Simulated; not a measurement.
# BSe: one candidate of a structure search, part 2 of 4

Aim: relax a trial structure of BSe and see where it ends.

DFT PBE, scalar-relativistic, plane waves, PAW. The steps go on from the part before.

### Step 3. Rough relaxation on the coarse mesh

Contents of input.yaml:

```yaml
crystal:
  lattice:
    - [0.0, 3.53272567, 3.53272567]
    - [3.53272567, 0.0, 3.53272567]
    - [3.53272567, 3.53272567, 0.0]
  atoms:
    - { symbol: B, position: [0.75, 0.75, 0.75] }
    - { symbol: B, position: [0.5, 0.5, 0.5] }
    - { symbol: Se, position: [0.0, 0.0, 0.0] }
    - { symbol: Se, position: [0.25, 0.25, 0.25] }
basis:
  ecutwfc: 420
kpoints:
  mp_grid: { grid: [4, 4, 4] }
hamiltonian:
  xc: pbe
scf:
  occupations: { method: gaussian, width: 0.1 }
  lower_state_search: "off"
output:
  forces: true
  stress: true
  eigenvalues: true
relax:
  adjacent_minimum: "off"
  f_tol: 0.04
  max_steps: 70
  cell: { stress_tol: 0.4 }
```

Started as:

```console
$ dft run input.yaml --threads 1 --pin off --max-ram 2560MiB --backend cpu --events-out ev --progress --plain --runs-dir out
```

Standard output:

```text
Warning: RAYON_NUM_THREADS=1 ignored (pool sized by the plan → 1); use --threads N
Engine: dft, aarch64-unknown-linux-gnu
Pseudopotentials: kind: paw
Pseudopotential: B, paw, valence charge 3, recommended cutoff 420 eV (normal), B.paw
Pseudopotential: Se, paw, valence charge 16, recommended cutoff 420 eV (normal), Se.paw
Functional definition: PBE
  parameter kappa = 0.804
  parameter beta = 0.06672455060314922
  exchange = pbe_x(kappa = kappa, mu = beta*pi^2/3)
  correlation = pbe_c(beta = beta)
Crystal: 4 atoms, lattice volume = 88.178 Å³
Basis set: ecut = 420 eV, 1759 PW (Γ), exchange–correlation on 72×72×72 points (8 copies of the dense FFT grid, shifted against one another)
Bands: 23, of which v1, the nominal top of the filled ones, is band 19 counted from 1 (18 counted from 0)
Symmetry: 48 space group operations
Space group: Fd-3m (ITA 227), of the structure as read, at distance tolerance 4.5e-5 Å
k-points: 8 of 64
Non-local potential: B, projectors of the file, l = 0: 2, l = 1: 2, l = 2: 1
Non-local potential: Se, projectors of the file, l = 0: 2, l = 1: 2, l = 2: 3, l = 3: 1
PAW form: soft (Blöchl's): semilocal exchange-correlation on the pseudo side does not see the compensation charge
PAW one-centre angular grid: B, 110 points (default); XC on 64 Gauss nodes
PAW one-centre angular grid: Se, 590 points (default); XC on 64 Gauss nodes
Initial density: superposition of atomic densities (neutral atoms: chi_scale 0, normalization atom), corrected by the library's trained network
Initial wavefunctions: pseudopotential atomic-orbital guess
Functional: x = pbe(κ = 0.804, μ = 0.2195149727645171), c = pbe(β = 0.06672455060314922)
SCF iter   1: F=—  HF=-11240.657026 eV  |F-HF|=—  |Δ(HF+E_count)|=         —  Δρ=6.46e-3  dr2=1.13e-1  ethr=1.77e-3  ⟨swp⟩=5.2  Hψ=699  notcnv=0
preconditioner: auto → none  [insulator: Δε(μ)=0.416 eV  Ē_g=6.393 eV  σ=0.100 eV  W_gap=0.91  n_scr=14 (ndim 8)  ℏωp=16.8 eV  f_vac=0.000  D(μ)=1.74/eV (n_scr^D=14)  ε∞_Penn≈7.9]
SCF iter   2: F=—  HF=-11240.636181 eV  |F-HF|=—  |Δ(HF+E_count)|=   2.08e-2  Δρ=1.32e-3  dr2=3.94e-3  ethr=2.99e-4  ⟨swp⟩=1.0  Hψ=248  notcnv=0
SCF iter   3: F=—  HF=-11240.635714 eV  |F-HF|=—  |Δ(HF+E_count)|=   4.68e-4  Δρ=2.93e-4  dr2=4.63e-5  ethr=1.04e-5  ⟨swp⟩=2.0  Hψ=213  notcnv=0
SCF iter   4: F=—  HF=-11240.635774 eV  |F-HF|=—  |Δ(HF+E_count)|=   6.08e-5  Δρ=7.87e-5  dr2=2.82e-6  ethr=1.22e-7  ⟨swp⟩=2.0  Hψ=265  notcnv=0
iter 5 did not close the SCF: its close was put off for the readings that it lacked (scf_convergence_deferred on its scf_iter line)
SCF iter   5: F=-11240.635779 eV  HF=-11240.635779 eV  |F-HF|=3.94e-9  |Δ(HF+E_count)|=   4.32e-6  Δρ=7.29e-6  dr2=3.95e-8  ethr=7.42e-9  ⟨swp⟩=2.0  Hψ=332  notcnv=0
SCF iter   6: F=-11240.635779 eV  HF=-11240.635779 eV  |F-HF|=1.42e-9  |Δ(HF+E_count)|=   1.80e-8  Δρ=1.72e-6  dr2=2.80e-9  ethr=1.04e-10  ⟨swp⟩=3.0  Hψ=616  notcnv=0
SCF 1 converged in 6 iterations: F = -11240.635779 eV  dr2 = 2.80e-9
relax step   1: F+E_penalty+E_count = -11240.63577868 eV  Δ(F+E_penalty+E_count) = +0.000e0 eV  max|allowed force component| = 7.300e-18 eV/Å  Δτ_max = 0.0000 Å  P = -9.927 GPa  Ω = 88.178 Å³  (6 SCF iters, dr2 threshold 1.00e-7 eV, accepted)
Crystal: 4 atoms, lattice volume = 75.900 Å³
Basis set: ecut = 420 eV, 1459 PW (Γ), exchange–correlation on 72×72×72 points (8 copies of the dense FFT grid, shifted against one another)
Initial density: handed on by an earlier stage of this run
Initial wavefunctions: those handed on with the density
iter 1 solved again at ethr=1.03e-3 eV; its pass at ethr=3.10e-3 eV (dr2=3.91e-1 eV) is discarded
SCF iter   1: F=—  HF=-11241.402244 eV  |F-HF|=—  |Δ(HF+E_count)|=         —  Δρ=1.34e-2  dr2=3.90e-1  ethr=1.03e-3  ⟨swp⟩=1.0  Hψ=992  notcnv=0
preconditioner: auto → none  [insulator: Δε(μ)=0.178 eV  Ē_g=6.787 eV  σ=0.100 eV  W_gap=0.55  n_scr=14 (ndim 8)  ℏωp=18.1 eV  f_vac=0.000  D(μ)=5.21/eV (n_scr^D=58)  ε∞_Penn≈8.1]
SCF iter   2: F=—  HF=-11241.350687 eV  |F-HF|=—  |Δ(HF+E_count)|=   5.16e-2  Δρ=4.85e-3  dr2=4.64e-2  ethr=1.03e-3  ⟨swp⟩=1.9  Hψ=210  notcnv=0
SCF iter   3: F=—  HF=-11241.343831 eV  |F-HF|=—  |Δ(HF+E_count)|=   6.86e-3  Δρ=8.12e-4  dr2=6.65e-4  ethr=1.22e-4  ⟨swp⟩=1.9  Hψ=196  notcnv=0
SCF iter   4: F=—  HF=-11241.344101 eV  |F-HF|=—  |Δ(HF+E_count)|=   2.70e-4  Δρ=1.64e-4  dr2=1.93e-5  ethr=1.75e-6  ⟨swp⟩=2.1  Hψ=362  notcnv=0
SCF iter   5: F=—  HF=-11241.344109 eV  |F-HF|=—  |Δ(HF+E_count)|=   7.28e-6  Δρ=4.83e-5  dr2=1.76e-6  ethr=5.09e-8  ⟨swp⟩=2.0  Hψ=337  notcnv=0
SCF iter   6: F=-11241.344110 eV  HF=-11241.344111 eV  |F-HF|=1.66e-7  |Δ(HF+E_count)|=   1.93e-6  Δρ=8.46e-6  dr2=1.53e-7  ethr=1.05e-9  ⟨swp⟩=5.1  Hψ=844  notcnv=0
SCF 2 converged in 6 iterations: F = -11241.344110 eV  dr2 = 1.53e-7
relax step   2: F+E_penalty+E_count = -11241.34411049 eV  Δ(F+E_penalty+E_count) = -7.083e-1 eV  max|allowed force component| = 1.473e-16 eV/Å  Δτ_max = 0.0000 Å  P = -8.794 GPa  Ω = 75.900 Å³  energy of the carried Pulay correction = +2.081e-3 eV  (6 SCF iters, dr2 threshold 4.00e-7 eV, accepted)
Crystal: 4 atoms, lattice volume = 64.819 Å³
Basis set: ecut = 420 eV, 1243 PW (Γ), exchange–correlation on 72×72×72 points (8 copies of the dense FFT grid, shifted against one another)
iter 1 solved again at ethr=1.20e-3 eV; its pass at ethr=3.10e-3 eV (dr2=4.57e-1 eV) is discarded
SCF iter   1: F=—  HF=-11242.011003 eV  |F-HF|=—  |Δ(HF+E_count)|=         —  Δρ=1.65e-2  dr2=4.57e-1  ethr=1.20e-3  ⟨swp⟩=1.0  Hψ=982  notcnv=0
preconditioner: auto → Kerker (q_TF=auto, 2.496 Å⁻¹)  [metal: Δε(μ)=0.088 eV  Ē_g=7.485 eV  σ=0.100 eV  W_gap=0.43  n_scr=14 (ndim 8)  ℏωp=19.6 eV  f_vac=0.000  D(μ)=7.67/eV (n_scr^D=112)]
SCF iter   2: F=—  HF=-11241.928702 eV  |F-HF|=—  |Δ(HF+E_count)|=   8.23e-2  Δρ=4.96e-3  dr2=4.33e-2  ethr=1.20e-3  ⟨swp⟩=2.0  Hψ=227  notcnv=0
preconditioner: auto → none  [insulator: Δε(μ)=0.197 eV  Ē_g=7.554 eV  σ=0.100 eV  W_gap=0.66  n_scr=14 (ndim 8)  ℏωp=19.6 eV  f_vac=0.000  D(μ)=5.76/eV (n_scr^D=64)  ε∞_Penn≈7.7]
SCF iter   3: F=—  HF=-11241.919351 eV  |F-HF|=—  |Δ(HF+E_count)|=   9.35e-3  Δρ=1.40e-3  dr2=1.41e-3  ethr=1.14e-4  ⟨swp⟩=2.6  Hψ=345  notcnv=0
SCF iter   4: F=—  HF=-11241.919318 eV  |F-HF|=—  |Δ(HF+E_count)|=   3.37e-5  Δρ=5.14e-4  dr2=8.86e-5  ethr=3.72e-6  ⟨swp⟩=2.9  Hψ=335  notcnv=0
SCF iter   5: F=—  HF=-11241.919336 eV  |F-HF|=—  |Δ(HF+E_count)|=   1.86e-5  Δρ=5.15e-5  dr2=2.89e-6  ethr=2.33e-7  ⟨swp⟩=2.9  Hψ=338  notcnv=0
SCF iter   6: F=-11241.919336 eV  HF=-11241.919336 eV  |F-HF|=4.38e-8  |Δ(HF+E_count)|=   3.41e-7  Δρ=7.16e-6  dr2=6.17e-8  ethr=1.05e-9  ⟨swp⟩=5.5  Hψ=759  notcnv=0
SCF 3 converged in 6 iterations: F = -11241.919336 eV  dr2 = 6.17e-8
relax step   3: F+E_penalty+E_count = -11241.91933573 eV  Δ(F+E_penalty+E_count) = -5.752e-1 eV  max|allowed force component| = 6.592e-17 eV/Å  Δτ_max = 0.0000 Å  P = -6.698 GPa  Ω = 64.819 Å³  energy of the carried Pulay correction = +4.248e-3 eV  (6 SCF iters, dr2 threshold 4.00e-7 eV, accepted)
Crystal: 4 atoms, lattice volume = 54.872 Å³
Basis set: ecut = 420 eV, 1067 PW (Γ), exchange–correlation on 72×72×72 points (8 copies of the dense FFT grid, shifted against one another)
iter 1 solved again at ethr=1.10e-3 eV; its pass at ethr=3.10e-3 eV (dr2=4.17e-1 eV) is discarded
SCF iter   1: F=—  HF=-11242.326807 eV  |F-HF|=—  |Δ(HF+E_count)|=         —  Δρ=1.80e-2  dr2=4.17e-1  ethr=1.10e-3  ⟨swp⟩=1.0  Hψ=1000  notcnv=0
preconditioner: auto → none  [insulator: Δε(μ)=0.172 eV  Ē_g=8.466 eV  σ=0.100 eV  W_gap=0.62  n_scr=14 (ndim 8)  ℏωp=21.3 eV  f_vac=0.000  D(μ)=2.48/eV (n_scr^D=14)  ε∞_Penn≈7.3]
SCF iter   2: F=—  HF=-11242.224145 eV  |F-HF|=—  |Δ(HF+E_count)|=   1.03e-1  Δρ=3.82e-3  dr2=1.54e-2  ethr=1.10e-3  ⟨swp⟩=2.0  Hψ=253  notcnv=0
SCF iter   3: F=—  HF=-11242.220555 eV  |F-HF|=—  |Δ(HF+E_count)|=   3.59e-3  Δρ=6.94e-4  dr2=1.52e-4  ethr=4.04e-5  ⟨swp⟩=2.1  Hψ=296  notcnv=0
SCF iter   4: F=—  HF=-11242.220635 eV  |F-HF|=—  |Δ(HF+E_count)|=   7.95e-5  Δρ=2.74e-4  dr2=2.29e-5  ethr=4.00e-7  ⟨swp⟩=2.0  Hψ=338  notcnv=0
iter 5 did not close the SCF: its close was put off for the readings that it lacked (scf_convergence_deferred on its scf_iter line)
SCF iter   5: F=-11242.220645 eV  HF=-11242.220645 eV  |F-HF|=1.20e-8  |Δ(HF+E_count)|=   1.10e-5  Δρ=1.88e-5  dr2=9.09e-8  ethr=6.02e-8  ⟨swp⟩=2.0  Hψ=337  notcnv=0
SCF iter   6: F=-11242.220646 eV  HF=-11242.220646 eV  |F-HF|=8.51e-10  |Δ(HF+E_count)|=   2.28e-8  Δρ=2.43e-6  dr2=1.26e-9  ethr=2.39e-10  ⟨swp⟩=2.5  Hψ=581  notcnv=0
the search or the solves at the SCF's close seem to have found levels that the self-consistency loop had missed (the run counts 1). By its estimate they hold under 1e-12 electrons; where the run keeps them, the occupations were computed again with them
SCF 4 converged in 6 iterations: F = -11242.220646 eV  dr2 = 1.26e-9
relax step   4: F+E_penalty+E_count = -11242.22064551 eV  Δ(F+E_penalty+E_count) = -3.013e-1 eV  max|allowed force component| = 1.110e-16 eV/Å  Δτ_max = 0.0000 Å  P = -1.664 GPa  Ω = 54.872 Å³  energy of the carried Pulay correction = +6.478e-3 eV  (6 SCF iters, dr2 threshold 4.00e-7 eV, accepted)
Crystal: 4 atoms, lattice volume = 52.229 Å³
Basis set: ecut = 420 eV, 965 PW (Γ), exchange–correlation on 72×72×72 points (8 copies of the dense FFT grid, shifted against one another)
iter 1 solved again at ethr=4.78e-5 eV; its pass at ethr=3.10e-3 eV (dr2=1.82e-2 eV) is discarded
SCF iter   1: F=—  HF=-11242.216744 eV  |F-HF|=—  |Δ(HF+E_count)|=         —  Δρ=4.06e-3  dr2=1.82e-2  ethr=4.78e-5  ⟨swp⟩=1.0  Hψ=989  notcnv=0
preconditioner: auto → none  [insulator: Δε(μ)=0.135 eV  Ē_g=8.869 eV  σ=0.100 eV  W_gap=0.59  n_scr=14 (ndim 8)  ℏωp=21.8 eV  f_vac=0.000  D(μ)=1.98/eV (n_scr^D=14)  ε∞_Penn≈7.0]
SCF iter   2: F=—  HF=-11242.212340 eV  |F-HF|=—  |Δ(HF+E_count)|=   4.40e-3  Δρ=1.13e-3  dr2=1.11e-3  ethr=4.78e-5  ⟨swp⟩=1.9  Hψ=221  notcnv=0
SCF iter   3: F=—  HF=-11242.212099 eV  |F-HF|=—  |Δ(HF+E_count)|=   2.40e-4  Δρ=1.95e-4  dr2=1.21e-5  ethr=2.91e-6  ⟨swp⟩=1.9  Hψ=229  notcnv=0
SCF iter   4: F=—  HF=-11242.212105 eV  |F-HF|=—  |Δ(HF+E_count)|=   5.42e-6  Δρ=4.07e-5  dr2=7.39e-7  ethr=3.19e-8  ⟨swp⟩=2.0  Hψ=340  notcnv=0
iter 5 did not close the SCF: its close was put off for the readings that it lacked (scf_convergence_deferred on its scf_iter line)
SCF iter   5: F=-11242.212104 eV  HF=-11242.212104 eV  |F-HF|=2.03e-9  |Δ(HF+E_count)|=   5.60e-7  Δρ=7.62e-6  dr2=1.25e-8  ethr=1.95e-9  ⟨swp⟩=2.0  Hψ=334  notcnv=0
SCF iter   6: F=-11242.212104 eV  HF=-11242.212104 eV  |F-HF|=5.71e-10  |Δ(HF+E_count)|=   4.40e-9  Δρ=4.55e-7  dr2=1.10e-10  ethr=3.28e-11  ⟨swp⟩=1.0  Hψ=557  notcnv=0
the search or the solves at the SCF's close seem to have found levels that the self-consistency loop had missed (the run counts 1). By its estimate they hold under 1e-12 electrons; where the run keeps them, the occupations were computed again with them
SCF 5 converged in 6 iterations: F = -11242.212104 eV  dr2 = 1.10e-10
relax step   5: F+E_penalty+E_count = -11242.21210395 eV  Δ(F+E_penalty+E_count) = +8.542e-3 eV  max|allowed force component| = 4.684e-17 eV/Å  Δτ_max = 0.0000 Å  P = +2.987 GPa  Ω = 52.229 Å³  energy of the carried Pulay correction = +7.123e-3 eV  (6 SCF iters, dr2 threshold 4.00e-7 eV, rejected (line search))
Crystal: 4 atoms, lattice volume = 53.737 Å³
iter 1 solved again at ethr=1.75e-5 eV; its pass at ethr=3.10e-3 eV (dr2=6.66e-3 eV) is discarded
SCF iter   1: F=—  HF=-11242.227993 eV  |F-HF|=—  |Δ(HF+E_count)|=         —  Δρ=2.41e-3  dr2=6.69e-3  ethr=1.75e-5  ⟨swp⟩=1.0  Hψ=964  notcnv=0
preconditioner: auto → none  [insulator: Δε(μ)=0.150 eV  Ē_g=8.706 eV  σ=0.100 eV  W_gap=0.50  n_scr=14 (ndim 8)  ℏωp=21.5 eV  f_vac=0.000  D(μ)=2.33/eV (n_scr^D=14)  ε∞_Penn≈7.1]
SCF iter   2: F=—  HF=-11242.226370 eV  |F-HF|=—  |Δ(HF+E_count)|=   1.62e-3  Δρ=6.14e-4  dr2=3.28e-4  ethr=1.75e-5  ⟨swp⟩=1.9  Hψ=220  notcnv=0
SCF iter   3: F=—  HF=-11242.226304 eV  |F-HF|=—  |Δ(HF+E_count)|=   6.56e-5  Δρ=1.19e-4  dr2=4.53e-6  ethr=8.64e-7  ⟨swp⟩=2.0  Hψ=236  notcnv=0
SCF iter   4: F=—  HF=-11242.226308 eV  |F-HF|=—  |Δ(HF+E_count)|=   3.74e-6  Δρ=2.78e-5  dr2=3.27e-7  ethr=1.19e-8  ⟨swp⟩=2.0  Hψ=334  notcnv=0
SCF iter   5: F=—  HF=-11242.226305 eV  |F-HF|=—  |Δ(HF+E_count)|=   2.55e-6  Δρ=5.02e-6  dr2=5.24e-9  ethr=8.60e-10  ⟨swp⟩=2.0  Hψ=336  notcnv=0
SCF iter   6: F=-11242.226305 eV  HF=-11242.226305 eV  |F-HF|=5.38e-10  |Δ(HF+E_count)|=  6.40e-10  Δρ=4.25e-7  dr2=5.79e-11  ethr=6.74e-12  ⟨swp⟩=4.0  Hψ=571  notcnv=0
SCF 6 converged in 6 iterations: F = -11242.226305 eV  dr2 = 5.79e-11
relax step   6: F+E_penalty+E_count = -11242.22630550 eV  Δ(F+E_penalty+E_count) = -5.660e-3 eV  max|allowed force component| = 1.761e-16 eV/Å  Δτ_max = 0.0000 Å  P = +0.181 GPa  Ω = 53.737 Å³  energy of the carried Pulay correction = +6.752e-3 eV  (6 SCF iters, accepted)
Basis set: ecut = 420 eV, 1067 PW (Γ), exchange–correlation on 60×60×60 points (8 copies of the dense FFT grid, shifted against one another)
Initial wavefunctions: pseudopotential atomic-orbital guess (no wavefunctions were taken with the density)
iter 1 solved again at ethr=2.26e-8 eV; its pass at ethr=3.10e-3 eV (dr2=8.60e-6 eV) is discarded
SCF iter   1: F=—  HF=-11242.222377 eV  |F-HF|=—  |Δ(HF+E_count)|=         —  Δρ=1.92e-4  dr2=1.87e-6  ethr=2.26e-8  ⟨swp⟩=2.6  Hψ=1233  notcnv=0
preconditioner: auto → Kerker (q_TF=auto, 2.575 Å⁻¹)  [metal: Δε(μ)=0.150 eV  Ē_g=8.693 eV  σ=0.100 eV  W_gap=0.50  n_scr=14 (ndim 8)  ℏωp=21.5 eV  f_vac=0.000  D(μ)=2.31/eV (n_scr^D=14)]
SCF iter   2: F=—  HF=-11242.222391 eV  |F-HF|=—  |Δ(HF+E_count)|=   1.37e-5  Δρ=1.06e-4  dr2=7.29e-7  ethr=4.92e-9  ⟨swp⟩=2.0  Hψ=340  notcnv=0
SCF iter   3: F=—  HF=-11242.222396 eV  |F-HF|=—  |Δ(HF+E_count)|=   5.10e-6  Δρ=4.04e-5  dr2=1.21e-7  ethr=1.92e-9  ⟨swp⟩=2.0  Hψ=242  notcnv=0
SCF iter   4: F=-11242.222397 eV  HF=-11242.222397 eV  |F-HF|=8.26e-10  |Δ(HF+E_count)|=   8.34e-7  Δρ=2.69e-6  dr2=1.75e-9  ethr=6.74e-12  ⟨swp⟩=3.4  Hψ=803  notcnv=0
SCF 7 converged in 4 iterations: F = -11242.222397 eV  dr2 = 1.75e-9
relax step   7: F+E_penalty+E_count = -11242.22239708 eV  Δ(F+E_penalty+E_count) = +3.908e-3 eV  max|allowed force component| = 2.171e-16 eV/Å  Δτ_max = 0.0000 Å  P = +0.168 GPa  Ω = 53.737 Å³  stress off target by 1.68e-1 GPa  SCF on the basis re-selected at this cell (its energy is not comparable with the rows above)  (4 SCF iters)
basis re-selected at this cell: Δ(F+E_penalty+E_count) = +3.908e-3 eV, ΔP = -0.014 GPa vs the last step (what re-selecting the basis moved, of the pressure what is left beyond the Pulay correction that the steps carried, after the strain that the cell walked since its last selection, with what the two solves' SCF thresholds leave and, on support functions, any second-order correction that the steps lacked; it is no measure of the basis error at this ecutwfc). The dense FFT grid was sized anew with the basis: this SCF ran on 30×30×30 points, the steps before it on 36×36×36, so part of this shift can come from that change (see relax.cell in the input reference). This SCF's stress stands 1.68e-1 GPa from its target on what of the cell is left free (relax.cell.stress_tol is 4.00e-1 GPa) and its largest allowed force component is 2.17e-16 eV/Å (relax.f_tol is 4.00e-2 eV/Å): within both
SCF converged after 4 iterations
Free energy (F): -11242.222397 eV
Harris-Foulkes:  -11242.222397 eV  (|F-HF|=8.26e-10)
Internal energy: -11242.210824 eV  (E = F + TS)
E sigma→0 (E₀):  -11242.216610 eV
Entropy (-TS):   -0.011573 eV (-2.893 meV/atom)
Fermi energy:    12.095061 eV
--- Per-component energies (eV) ---
  E_band       = -650.958007
  E_kinetic    = 312.557773
  E_local      = -4592.127892  (includes V_loc(G=0)·N_el)
  E_nonlocal   = -1157.541930
  E_hartree    = 2313.106449
  E_xc         = -267.335581
  E_vxc        = -266.010779  (∫ρ·V_xc dr)
  E_paw        = -3982.825482  (= ΣΔE_a)
  E_vpaw       = 425.950505  (= ΣTr[D̂ρ^β])
  E_aug_tail   = -0.001201  (compensation charges beyond the density's cutoff)
  E_ewald      = -3868.042961
  E_smearing   = -0.011573  (= −TS)
  E_closure    = 0.000000  (closes the sum)
  Σ components = -11242.222397   (vs F -11242.222397, Δ=0.00e0)
--- Forces (eV/Å), atoms counted from 1 ---
  atom   1  B      0.00000000     0.00000000     0.00000000
  atom   2  B      0.00000000    -0.00000000    -0.00000000
  atom   3  Se    -0.00000000     0.00000000     0.00000000
  atom   4  Se     0.00000000    -0.00000000    -0.00000000
  max |Σ_I F_I| component: 9.37e-17 eV/Å
--- Stress (GPa, compression-positive) ---
        0.167786       0.000000      -0.000000
        0.000000       0.167786      -0.000000
       -0.000000      -0.000000       0.167786
  P = ⅓ Tr σ = 0.1678 GPa (1.678 kbar)
--- Band table (eV; the first three rows and the last of 8) ---
  k-point 0: bands = ["-37.3375", "-37.3375", "-37.3375", "-37.3304", "-37.3304", "-37.3077", "-37.3077", "-37.3023", "-37.3023", "-37.3023", "-5.6929", "1.5916", "6.5062", "7.2088", "7.2088", "7.2088", "8.5090", "8.5090", "8.5090", "11.3949", "11.3949", "11.3949", "11.5396"]
  k-point 1: bands = ["-37.3394", "-37.3394", "-37.3357", "-37.3276", "-37.3276", "-37.3106", "-37.3106", "-37.3041", "-37.3001", "-37.3001", "-5.1251", "0.1746", "4.4060", "6.4150", "6.4150", "8.2894", "9.0363", "9.0363", "9.1577", "11.7993", "11.7993", "12.9355", "15.0007"]
  k-point 2: bands = ["-37.3406", "-37.3406", "-37.3336", "-37.3255", "-37.3255", "-37.3126", "-37.3126", "-37.3062", "-37.2989", "-37.2989", "-4.1640", "-1.5360", "3.5485", "6.0425", "6.0425", "8.1932", "8.6149", "8.6149", "11.9232", "12.0920", "14.5829", "14.5829", "15.3317"]
  k-point 7: bands = ["-37.3431", "-37.3431", "-37.3232", "-37.3232", "-37.3191", "-37.3191", "-37.3157", "-37.3157", "-37.2963", "-37.2963", "-2.7480", "-2.7480", "2.8820", "2.8820", "8.3369", "8.3369", "8.7779", "8.7779", "13.7838", "13.7838", "14.2972", "14.2972", "16.6806"]
--- Relaxed structure (6 steps of the walk, 5 accepted, 1 SCFs on fresh bases) ---
  F+E_penalty+E_count = -11242.22239708 eV   max|allowed force component| = 2.171e-16 eV/Å   (the final SCF, on the basis selected at the relaxed cell)
  cell:  # Å, volume = 53.7368 Å³
    - [2.2416859422636552e-41, 2.995118479253794, 2.995118479253794]
    - [2.995118479253794, 1.2865814158892767e-33, 2.995118479253794]
    - [2.995118479253794, 2.995118479253794, -9.299053960034451e-34]
  atoms:
    - { symbol: B, position: [0.7500000000000001, 0.7500000000000001, 0.7500000000000001] }
    - { symbol: B, position: [0.5, 0.5, 0.5] }
    - { symbol: Se, position: [-7.4733483775739536e-34, 2.612264630458981e-34, 5.798091712388303e-34] }
    - { symbol: Se, position: [0.25, 0.25, 0.25] }
```

Wall time 7 s (1 thread of Arm Neoverse V2, shared host); peak memory 0.33 GiB.

The steps of the relaxation:

| step | energy from step 1 (eV/cell) | largest force component (eV/Å) | pressure (GPa) | volume (Å³) |
| --- | --- | --- | --- | --- |
| 1 | 0.0000 | 0.0000 | -9.93 | 88.18 |
| 2 | -0.7083 | 0.0000 | -8.79 | 75.90 |
| 3 | -1.2836 | 0.0000 | -6.70 | 64.82 |
| 4 | -1.5849 | 0.0000 | -1.66 | 54.87 |
| 5 | -1.5763 | 0.0000 | 2.99 | 52.23 |
| 6 | -1.5905 | 0.0000 | 0.18 | 53.74 |
| 7 | -1.5866 | 0.0000 | 0.17 | 53.74 |

Step 1 is the start. Step 7 repeats the geometry before it on a plane-wave basis chosen anew for that cell, so its energy need not be comparable with the rows above. Step 5 was tried and not accepted.

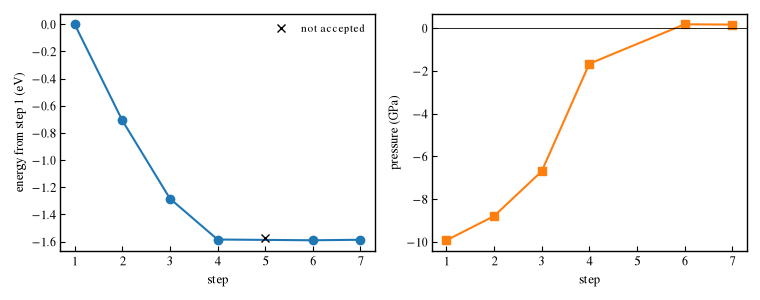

Energy and pressure along the relaxation.

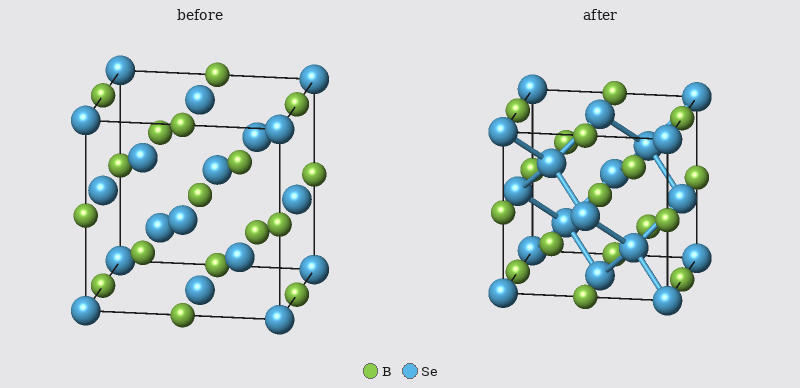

The structure before (left) and after (right) the relaxation, drawn at the same scale.

Lengths and angles in the start's conventional setting:

|  | before | after | change |
| --- | --- | --- | --- |
| a (Å) | 7.065 | 5.990 | -15.2 % |
| b (Å) | 7.065 | 5.990 | -15.2 % |
| c (Å) | 7.065 | 5.990 | -15.2 % |
| volume (Å³/atom) | 22.04 | 13.43 | -39.1 % |
| shortest distance (Å) | 3.059 | 2.594 | -15.2 % |
| space group (0.01 Å) | Fd-3m | Fd-3m | same |

The run keeps the 48 symmetry operations of the start, so it could not have lowered the symmetry.

[end of part 2 of 4]
